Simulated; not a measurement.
Run report: Ge2H7F, molecular dynamics (part 1 of 4)

The run: molecular dynamics of Ge2H7F. Method and program: RHF/def2-mTZVP.

It belongs to a series of runs on one base structure; here: dynamics from the highest image of the converged band. Figures and captions count atoms from 1; the log counts them from 0 in places.

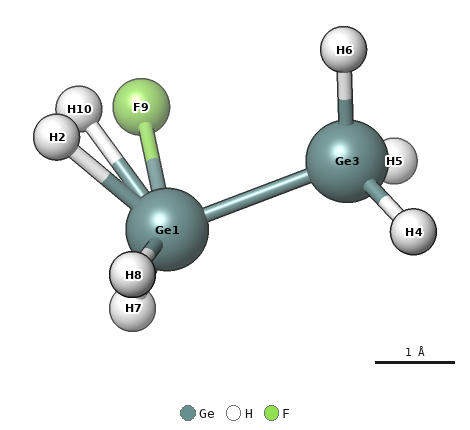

**Figure 1.** The starting structure (ball-and-stick view, seen at a tilt; atoms are numbered from 1 in the order of the input). Sticks mark near contacts.

The input
```yaml
crystal:
  periodic: [false, false, false]
  atoms:
    - { symbol: Ge, position_ang: [0.128263, 0.058339, -0.013506] }
    - { symbol: H, position_ang: [-0.070397, 0.330545, 1.816417] }
    - { symbol: Ge, position_ang: [2.391674, -0.092969, -0.924627] }
    - { symbol: H, position_ang: [2.509247, -1.373598, -1.765403] }
    - { symbol: H, position_ang: [2.668365, 1.130838, -1.797044] }
    - { symbol: H, position_ang: [3.376923, -0.163894, 0.244308] }
    - { symbol: H, position_ang: [-0.988572, 0.786984, -0.746373] }
    - { symbol: H, position_ang: [-0.420842, -1.33972, 0.364503] }
    - { symbol: F, position_ang: [0.771076, 1.943197, 0.755882] }
    - { symbol: H, position_ang: [0.286662, 1.12718, 1.601541] }
basis:
  gaussian: { orbitals: def2-mTZVP }
hamiltonian:
  xc: hf
md:
  timestep: 0.5
  n_steps: 200
  ensemble: nve
  temperature: 300.0
  initial_velocities: maxwell_boltzmann
  seed: 9349
```

Hardware: 2 threads of Arm Neoverse V1, 24 GiB of memory available, shared host.

Launched with:
```bash
dft run input.yaml --threads 2 --pin off --max-ram 3072MiB --backend cpu --events-out ev --progress --plain --runs-dir out
```

Output
```
Engine: dft, aarch64-unknown-linux-gnu
Functional definition: HF
  exchange = exact_x
  correlation = 0
1136 factors; integrals over basis functions are off by at most 6.4e-4 eV
mean field evaluation 1: about -115759.0755 eV, gradient 3.4e1 eV
mean field evaluation 2: about -115759.1094 eV, gradient 3.4e1 eV
mean field evaluation 4: about -115761.7388 eV, gradient 2.6e0 eV
mean field evaluation 8: about -115761.7806 eV, gradient 2.5e-1 eV
mean field -115761.78069888 eV, -4254.1669745307 hartree, gradient 4.8e-5 eV, S^2 0.000000; 0 other end points of the search recorded, 0 dependent functions left out
the calculation of the forces begins
reference -115761.78069888 eV, -4254.1669745307 hartree; 40, 40 occupied and 72, 72 virtual orbitals, 1136 factors
md step     0: t =     0.00 fs  T =   300.0 K  F+E_penalty+E_count = -115761.78069888 eV  E_kin = 0.310224 eV  conserved = -115761.47047488 eV  (36 SCF iters)
these checks for a lower state are left out or cut short: starts, cluster_reference, orbital_swaps, neighbouring_geometries, increment
1136 factors; integrals over basis functions are off by at most 6.4e-4 eV
mean field evaluation 16: about -115761.7751 eV, gradient 1.5e-3 eV
mean field -115761.77505324 eV, -4254.1667670573 hartree, gradient 2.8e-5 eV, S^2 0.000000; 0 other end points of the search recorded, 0 dependent functions left out
the calculation of the forces begins
reference -115761.77505324 eV, -4254.1667670573 hartree; 40, 40 occupied and 72, 72 virtual orbitals, 1136 factors
md step     1: t =     0.50 fs  T =   294.6 K  F+E_penalty+E_count = -115761.77505324 eV  E_kin = 0.304651 eV  conserved = -115761.47040240 eV  (27 SCF iters)
[... from here on the SCF iterations and repeated set-up lines of each step are left out, up to the last step ...]
md step     2: t =     1.00 fs  T =   279.4 K  F+E_penalty+E_count = -115761.75913229 eV  E_kin = 0.288883 eV  conserved = -115761.47024928 eV  (27 SCF iters)
md step     3: t =     1.50 fs  T =   256.5 K  F+E_penalty+E_count = -115761.73528080 eV  E_kin = 0.265235 eV  conserved = -115761.47004601 eV  (27 SCF iters)
md step     4: t =     2.00 fs  T =   229.0 K  F+E_penalty+E_count = -115761.70666908 eV  E_kin = 0.236846 eV  conserved = -115761.46982354 eV  (28 SCF iters)
md step     5: t =     2.50 fs  T =   200.4 K  F+E_penalty+E_count = -115761.67680210 eV  E_kin = 0.207193 eV  conserved = -115761.46960929 eV  (27 SCF iters)
md step     6: t =     3.00 fs  T =   173.7 K  F+E_penalty+E_count = -115761.64907720 eV  E_kin = 0.179652 eV  conserved = -115761.46942520 eV  (27 SCF iters)
md step     7: t =     3.50 fs  T =   152.0 K  F+E_penalty+E_count = -115761.62642416 eV  E_kin = 0.157137 eV  conserved = -115761.46928723 eV  (28 SCF iters)
md step     8: t =     4.00 fs  T =   137.2 K  F+E_penalty+E_count = -115761.61104092 eV  E_kin = 0.141835 eV  conserved = -115761.46920543 eV  (28 SCF iters)
md step     9: t =     4.50 fs  T =   130.6 K  F+E_penalty+E_count = -115761.60422896 eV  E_kin = 0.135045 eV  conserved = -115761.46918353 eV  (28 SCF iters)
md step    10: t =     5.00 fs  T =   132.6 K  F+E_penalty+E_count = -115761.60633165 eV  E_kin = 0.137113 eV  conserved = -115761.46921903 eV  (28 SCF iters)
md step    11: t =     5.50 fs  T =   142.6 K  F+E_penalty+E_count = -115761.61677876 eV  E_kin = 0.147476 eV  conserved = -115761.46930277 eV  (28 SCF iters)
md step    12: t =     6.00 fs  T =   159.4 K  F+E_penalty+E_count = -115761.63424372 eV  E_kin = 0.164826 eV  conserved = -115761.46941811 eV  (27 SCF iters)
md step    13: t =     6.50 fs  T =   181.2 K  F+E_penalty+E_count = -115761.65692103 eV  E_kin = 0.187379 eV  conserved = -115761.46954176 eV  (27 SCF iters)
md step    14: t =     7.00 fs  T =   206.2 K  F+E_penalty+E_count = -115761.68291996 eV  E_kin = 0.213276 eV  conserved = -115761.46964414 eV  (35 SCF iters)
md step    15: t =     7.50 fs  T =   233.1 K  F+E_penalty+E_count = -115761.71075330 eV  E_kin = 0.241058 eV  conserved = -115761.46969502 eV  (36 SCF iters)
md step    16: t =     8.00 fs  T =   261.3 K  F+E_penalty+E_count = -115761.73984122 eV  E_kin = 0.270165 eV  conserved = -115761.46967575 eV  (34 SCF iters)
md step    17: t =     8.50 fs  T =   291.3 K  F+E_penalty+E_count = -115761.77084844 eV  E_kin = 0.301245 eV  conserved = -115761.46960305 eV  (34 SCF iters)
md step    18: t =     9.00 fs  T =   324.9 K  F+E_penalty+E_count = -115761.80550094 eV  E_kin = 0.335932 eV  conserved = -115761.46956916 eV  (34 SCF iters)
md step    19: t =     9.50 fs  T =   363.2 K  F+E_penalty+E_count = -115761.84531965 eV  E_kin = 0.375531 eV  conserved = -115761.46978890 eV  (34 SCF iters)
md step    20: t =    10.00 fs  T =   404.3 K  F+E_penalty+E_count = -115761.88868392 eV  E_kin = 0.418090 eV  conserved = -115761.47059436 eV  (33 SCF iters)
md step    21: t =    10.50 fs  T =   439.4 K  F+E_penalty+E_count = -115761.92654149 eV  E_kin = 0.454324 eV  conserved = -115761.47221736 eV  (33 SCF iters)
md step    22: t =    11.00 fs  T =   450.8 K  F+E_penalty+E_count = -115761.94034005 eV  E_kin = 0.466201 eV  conserved = -115761.47413870 eV  (32 SCF iters)
md step    23: t =    11.50 fs  T =   422.8 K  F+E_penalty+E_count = -115761.91153665 eV  E_kin = 0.437217 eV  conserved = -115761.47432001 eV  (34 SCF iters)
md step    24: t =    12.00 fs  T =   368.1 K  F+E_penalty+E_count = -115761.85104504 eV  E_kin = 0.380594 eV  conserved = -115761.47045105 eV  (31 SCF iters)
md step    25: t =    12.50 fs  T =   349.0 K  F+E_penalty+E_count = -115761.82583654 eV  E_kin = 0.360945 eV  conserved = -115761.46489136 eV  (32 SCF iters)
md step    26: t =    13.00 fs  T =   437.9 K  F+E_penalty+E_count = -115761.91780430 eV  E_kin = 0.452814 eV  conserved = -115761.46499054 eV  (26 SCF iters)
md step    27: t =    13.50 fs  T =   631.0 K  F+E_penalty+E_count = -115762.12418711 eV  E_kin = 0.652534 eV  conserved = -115761.47165287 eV  (32 SCF iters)
md step    28: t =    14.00 fs  T =   840.8 K  F+E_penalty+E_count = -115762.34687616 eV  E_kin = 0.869428 eV  conserved = -115761.47744862 eV  (31 SCF iters)
md step    29: t =    14.50 fs  T =   981.3 K  F+E_penalty+E_count = -115762.49316545 eV  E_kin = 1.014719 eV  conserved = -115761.47844608 eV  (31 SCF iters)
md step    30: t =    15.00 fs  T =  1026.7 K  F+E_penalty+E_count = -115762.53800965 eV  E_kin = 1.061659 eV  conserved = -115761.47635034 eV  (31 SCF iters)
md step    31: t =    15.50 fs  T =   999.0 K  F+E_penalty+E_count = -115762.50660239 eV  E_kin = 1.033070 eV  conserved = -115761.47353255 eV  (31 SCF iters)
md step    32: t =    16.00 fs  T =   937.0 K  F+E_penalty+E_count = -115762.43995936 eV  E_kin = 0.968916 eV  conserved = -115761.47104309 eV  (33 SCF iters)
md step    33: t =    16.50 fs  T =   877.8 K  F+E_penalty+E_count = -115762.37680151 eV  E_kin = 0.907696 eV  conserved = -115761.46910587 eV  (33 SCF iters)
md step    34: t =    17.00 fs  T =   851.4 K  F+E_penalty+E_count = -115762.34817876 eV  E_kin = 0.880402 eV  conserved = -115761.46777650 eV  (32 SCF iters)
md step    35: t =    17.50 fs  T =   878.4 K  F+E_penalty+E_count = -115762.37556282 eV  E_kin = 0.908317 eV  conserved = -115761.46724546 eV  (33 SCF iters)
md step    36: t =    18.00 fs  T =   966.6 K  F+E_penalty+E_count = -115762.46750934 eV  E_kin = 0.999585 eV  conserved = -115761.46792386 eV  (32 SCF iters)
md step    37: t =    18.50 fs  T =  1105.5 K  F+E_penalty+E_count = -115762.61350834 eV  E_kin = 1.143152 eV  conserved = -115761.47035650 eV  (32 SCF iters)
md step    38: t =    19.00 fs  T =  1259.2 K  F+E_penalty+E_count = -115762.77684691 eV  E_kin = 1.302135 eV  conserved = -115761.47471180 eV  (31 SCF iters)
md step    39: t =    19.50 fs  T =  1369.1 K  F+E_penalty+E_count = -115762.89519619 eV  E_kin = 1.415809 eV  conserved = -115761.47938712 eV  (32 SCF iters)
md step    40: t =    20.00 fs  T =  1382.8 K  F+E_penalty+E_count = -115762.90943815 eV  E_kin = 1.429951 eV  conserved = -115761.47948750 eV  (32 SCF iters)
md step    41: t =    20.50 fs  T =  1319.4 K  F+E_penalty+E_count = -115762.83520207 eV  E_kin = 1.364389 eV  conserved = -115761.47081325 eV  (31 SCF iters)
md step    42: t =    21.00 fs  T =  1300.7 K  F+E_penalty+E_count = -115762.80700733 eV  E_kin = 1.345025 eV  conserved = -115761.46198256 eV  (31 SCF iters)
md step    43: t =    21.50 fs  T =  1430.9 K  F+E_penalty+E_count = -115762.94679133 eV  E_kin = 1.479645 eV  conserved = -115761.46714640 eV  (31 SCF iters)
md step    44: t =    22.00 fs  T =  1647.4 K  F+E_penalty+E_count = -115763.18236140 eV  E_kin = 1.703529 eV  conserved = -115761.47883280 eV  (32 SCF iters)
md step    45: t =    22.50 fs  T =  1798.1 K  F+E_penalty+E_count = -115763.34220933 eV  E_kin = 1.859331 eV  conserved = -115761.48287804 eV  (35 SCF iters)
md step    46: t =    23.00 fs  T =  1810.1 K  F+E_penalty+E_count = -115763.35128295 eV  E_kin = 1.871757 eV  conserved = -115761.47952605 eV  (31 SCF iters)
md step    47: t =    23.50 fs  T =  1713.7 K  F+E_penalty+E_count = -115763.24653869 eV  E_kin = 1.772145 eV  conserved = -115761.47439398 eV  (31 SCF iters)
md step    48: t =    24.00 fs  T =  1577.0 K  F+E_penalty+E_count = -115763.10110756 eV  E_kin = 1.630748 eV  conserved = -115761.47035975 eV  (31 SCF iters)
md step    49: t =    24.50 fs  T =  1459.4 K  F+E_penalty+E_count = -115762.97704469 eV  E_kin = 1.509157 eV  conserved = -115761.46788771 eV  (31 SCF iters)
md step    50: t =    25.00 fs  T =  1399.5 K  F+E_penalty+E_count = -115762.91389899 eV  E_kin = 1.447148 eV  conserved = -115761.46675079 eV  (33 SCF iters)
md step    51: t =    25.50 fs  T =  1414.9 K  F+E_penalty+E_count = -115762.93000061 eV  E_kin = 1.463157 eV  conserved = -115761.46684386 eV  (32 SCF iters)
md step    52: t =    26.00 fs  T =  1503.8 K  F+E_penalty+E_count = -115763.02341651 eV  E_kin = 1.555042 eV  conserved = -115761.46837474 eV  (32 SCF iters)
md step    53: t =    26.50 fs  T =  1641.5 K  F+E_penalty+E_count = -115763.16916442 eV  E_kin = 1.697454 eV  conserved = -115761.47171055 eV  (32 SCF iters)
md step    54: t =    27.00 fs  T =  1778.1 K  F+E_penalty+E_count = -115763.31540799 eV  E_kin = 1.838738 eV  conserved = -115761.47666963 eV  (31 SCF iters)
md step    55: t =    27.50 fs  T =  1846.4 K  F+E_penalty+E_count = -115763.39022682 eV  E_kin = 1.909371 eV  conserved = -115761.48085626 eV  (31 SCF iters)
md step    56: t =    28.00 fs  T =  1802.2 K  F+E_penalty+E_count = -115763.34228129 eV  E_kin = 1.863631 eV  conserved = -115761.47865029 eV  (31 SCF iters)
md step    57: t =    28.50 fs  T =  1693.8 K  F+E_penalty+E_count = -115763.21935529 eV  E_kin = 1.751502 eV  conserved = -115761.46785316 eV  (31 SCF iters)
md step    58: t =    29.00 fs  T =  1662.8 K  F+E_penalty+E_count = -115763.18069729 eV  E_kin = 1.719489 eV  conserved = -115761.46120837 eV  (32 SCF iters)
md step    59: t =    29.50 fs  T =  1786.0 K  F+E_penalty+E_count = -115763.31654106 eV  E_kin = 1.846853 eV  conserved = -115761.46968771 eV  (31 SCF iters)
md step    60: t =    30.00 fs  T =  1962.5 K  F+E_penalty+E_count = -115763.50986874 eV  E_kin = 2.029365 eV  conserved = -115761.48050327 eV  (31 SCF iters)
md step    61: t =    30.50 fs  T =  2046.8 K  F+E_penalty+E_count = -115763.59879635 eV  E_kin = 2.116574 eV  conserved = -115761.48222251 eV  (32 SCF iters)
md step    62: t =    31.00 fs  T =  1996.5 K  F+E_penalty+E_count = -115763.54247074 eV  E_kin = 2.064563 eV  conserved = -115761.47790739 eV  (31 SCF iters)
md step    63: t =    31.50 fs  T =  1859.3 K  F+E_penalty+E_count = -115763.39557076 eV  E_kin = 1.922674 eV  conserved = -115761.47289692 eV  (33 SCF iters)
md step    64: t =    32.00 fs  T =  1704.8 K  F+E_penalty+E_count = -115763.23218743 eV  E_kin = 1.762933 eV  conserved = -115761.46925417 eV  (32 SCF iters)
md step    65: t =    32.50 fs  T =  1588.5 K  F+E_penalty+E_count = -115763.10977977 eV  E_kin = 1.642677 eV  conserved = -115761.46710260 eV  (33 SCF iters)
md step    66: t =    33.00 fs  T =  1544.5 K  F+E_penalty+E_count = -115763.06335902 eV  E_kin = 1.597130 eV  conserved = -115761.46622890 eV  (27 SCF iters)
md step    67: t =    33.50 fs  T =  1586.3 K  F+E_penalty+E_count = -115763.10701778 eV  E_kin = 1.640323 eV  conserved = -115761.46669477 eV  (33 SCF iters)
md step    68: t =    34.00 fs  T =  1705.7 K  F+E_penalty+E_count = -115763.23268461 eV  E_kin = 1.763804 eV  conserved = -115761.46888024 eV  (36 SCF iters)
md step    69: t =    34.50 fs  T =  1868.4 K  F+E_penalty+E_count = -115763.40518171 eV  E_kin = 1.932058 eV  conserved = -115761.47312350 eV  (32 SCF iters)
md step    70: t =    35.00 fs  T =  2012.5 K  F+E_penalty+E_count = -115763.55968570 eV  E_kin = 2.081049 eV  conserved = -115761.47863690 eV  (31 SCF iters)
md step    71: t =    35.50 fs  T =  2066.5 K  F+E_penalty+E_count = -115763.61851831 eV  E_kin = 2.136905 eV  conserved = -115761.48161306 eV  (32 SCF iters)
md step    72: t =    36.00 fs  T =  2006.7 K  F+E_penalty+E_count = -115763.55114684 eV  E_kin = 2.075108 eV  conserved = -115761.47603879 eV  (31 SCF iters)
md step    73: t =    36.50 fs  T =  1921.3 K  F+E_penalty+E_count = -115763.45130720 eV  E_kin = 1.986809 eV  conserved = -115761.46449806 eV  (31 SCF iters)
md step    74: t =    37.00 fs  T =  1952.0 K  F+E_penalty+E_count = -115763.48188227 eV  E_kin = 2.018497 eV  conserved = -115761.46338552 eV  (31 SCF iters)
md step    75: t =    37.50 fs  T =  2110.2 K  F+E_penalty+E_count = -115763.65702948 eV  E_kin = 2.182135 eV  conserved = -115761.47489413 eV  (32 SCF iters)
md step    76: t =    38.00 fs  T =  2255.6 K  F+E_penalty+E_count = -115763.81493171 eV  E_kin = 2.332463 eV  conserved = -115761.48246849 eV  (32 SCF iters)
md step    77: t =    38.50 fs  T =  2275.6 K  F+E_penalty+E_count = -115763.83393983 eV  E_kin = 2.353130 eV  conserved = -115761.48080994 eV  (34 SCF iters)
md step    78: t =    39.00 fs  T =  2174.0 K  F+E_penalty+E_count = -115763.72350490 eV  E_kin = 2.248056 eV  conserved = -115761.47544926 eV  (34 SCF iters)
md step    79: t =    39.50 fs  T =  2017.9 K  F+E_penalty+E_count = -115763.55736213 eV  E_kin = 2.086669 eV  conserved = -115761.47069271 eV  (34 SCF iters)
md step    80: t =    40.00 fs  T =  1875.9 K  F+E_penalty+E_count = -115763.40752037 eV  E_kin = 1.939847 eV  conserved = -115761.46767304 eV  (35 SCF iters)
md step    81: t =    40.50 fs  T =  1794.6 K  F+E_penalty+E_count = -115763.32198150 eV  E_kin = 1.855735 eV  conserved = -115761.46624677 eV  (29 SCF iters)
md step    82: t =    41.00 fs  T =  1796.5 K  F+E_penalty+E_count = -115763.32392236 eV  E_kin = 1.857721 eV  conserved = -115761.46620152 eV  (29 SCF iters)
md step    83: t =    41.50 fs  T =  1882.1 K  F+E_penalty+E_count = -115763.41387131 eV  E_kin = 1.946251 eV  conserved = -115761.46762060 eV  (35 SCF iters)
md step    84: t =    42.00 fs  T =  2028.6 K  F+E_penalty+E_count = -115763.56857004 eV  E_kin = 2.097744 eV  conserved = -115761.47082573 eV  (34 SCF iters)
md step    85: t =    42.50 fs  T =  2187.1 K  F+E_penalty+E_count = -115763.73751743 eV  E_kin = 2.261686 eV  conserved = -115761.47583109 eV  (34 SCF iters)
md step    86: t =    43.00 fs  T =  2287.6 K  F+E_penalty+E_count = -115763.84638480 eV  E_kin = 2.365540 eV  conserved = -115761.48084520 eV  (34 SCF iters)
md step    87: t =    43.50 fs  T =  2271.2 K  F+E_penalty+E_count = -115763.82927815 eV  E_kin = 2.348644 eV  conserved = -115761.48063381 eV  (34 SCF iters)
md step    88: t =    44.00 fs  T =  2160.7 K  F+E_penalty+E_count = -115763.70523880 eV  E_kin = 2.234296 eV  conserved = -115761.47094299 eV  (31 SCF iters)
md step    89: t =    44.50 fs  T =  2089.1 K  F+E_penalty+E_count = -115763.62182469 eV  E_kin = 2.160255 eV  conserved = -115761.46156982 eV  (32 SCF iters)
md step    90: t =    45.00 fs  T =  2166.8 K  F+E_penalty+E_count = -115763.70792324 eV  E_kin = 2.240605 eV  conserved = -115761.46731842 eV  (32 SCF iters)
md step    91: t =    45.50 fs  T =  2326.4 K  F+E_penalty+E_count = -115763.88489236 eV  E_kin = 2.405693 eV  conserved = -115761.47919931 eV  (33 SCF iters)
md step    92: t =    46.00 fs  T =  2414.5 K  F+E_penalty+E_count = -115763.97944322 eV  E_kin = 2.496797 eV  conserved = -115761.48264583 eV  (33 SCF iters)
md step    93: t =    46.50 fs  T =  2366.3 K  F+E_penalty+E_count = -115763.92563501 eV  E_kin = 2.446947 eV  conserved = -115761.47868787 eV  (34 SCF iters)
md step    94: t =    47.00 fs  T =  2221.5 K  F+E_penalty+E_count = -115763.77046337 eV  E_kin = 2.297218 eV  conserved = -115761.47324543 eV  (35 SCF iters)
md step    95: t =    47.50 fs  T =  2053.7 K  F+E_penalty+E_count = -115763.59283259 eV  E_kin = 2.123710 eV  conserved = -115761.46912259 eV  (34 SCF iters)
md step    96: t =    48.00 fs  T =  1924.5 K  F+E_penalty+E_count = -115763.45678718 eV  E_kin = 1.990066 eV  conserved = -115761.46672085 eV  (35 SCF iters)
md step    97: t =    48.50 fs  T =  1871.3 K  F+E_penalty+E_count = -115763.40095258 eV  E_kin = 1.935118 eV  conserved = -115761.46583493 eV  (26 SCF iters)
md step    98: t =    49.00 fs  T =  1908.2 K  F+E_penalty+E_count = -115763.43961422 eV  E_kin = 1.973198 eV  conserved = -115761.46641587 eV  (26 SCF iters)
md step    99: t =    49.50 fs  T =  2025.3 K  F+E_penalty+E_count = -115763.56299553 eV  E_kin = 2.094297 eV  conserved = -115761.46869853 eV  (35 SCF iters)
md step   100: t =    50.00 fs  T =  2186.9 K  F+E_penalty+E_count = -115763.73434222 eV  E_kin = 2.261385 eV  conserved = -115761.47295707 eV  (34 SCF iters)
md step   101: t =    50.50 fs  T =  2330.1 K  F+E_penalty+E_count = -115763.88807214 eV  E_kin = 2.409476 eV  conserved = -115761.47859594 eV  (33 SCF iters)
md step   102: t =    51.00 fs  T =  2380.2 K  F+E_penalty+E_count = -115763.94355664 eV  E_kin = 2.461284 eV  conserved = -115761.48227248 eV  (34 SCF iters)
md step   103: t =    51.50 fs  T =  2303.0 K  F+E_penalty+E_count = -115763.85935690 eV  E_kin = 2.381533 eV  conserved = -115761.47782437 eV  (34 SCF iters)
md step   104: t =    52.00 fs  T =  2175.2 K  F+E_penalty+E_count = -115763.71520308 eV  E_kin = 2.249350 eV  conserved = -115761.46585346 eV  (32 SCF iters)
md step   105: t =    52.50 fs  T =  2147.6 K  F+E_penalty+E_count = -115763.68308512 eV  E_kin = 2.220746 eV  conserved = -115761.46233924 eV  (32 SCF iters)
md step   106: t =    53.00 fs  T =  2260.3 K  F+E_penalty+E_count = -115763.81045915 eV  E_kin = 2.337343 eV  conserved = -115761.47311596 eV  (33 SCF iters)
```

Run time: the run behind this (10 atoms in its input) needed 7.2 min on 2 threads of Arm Neoverse V1. The machine was shared with other jobs. The program was a development build.
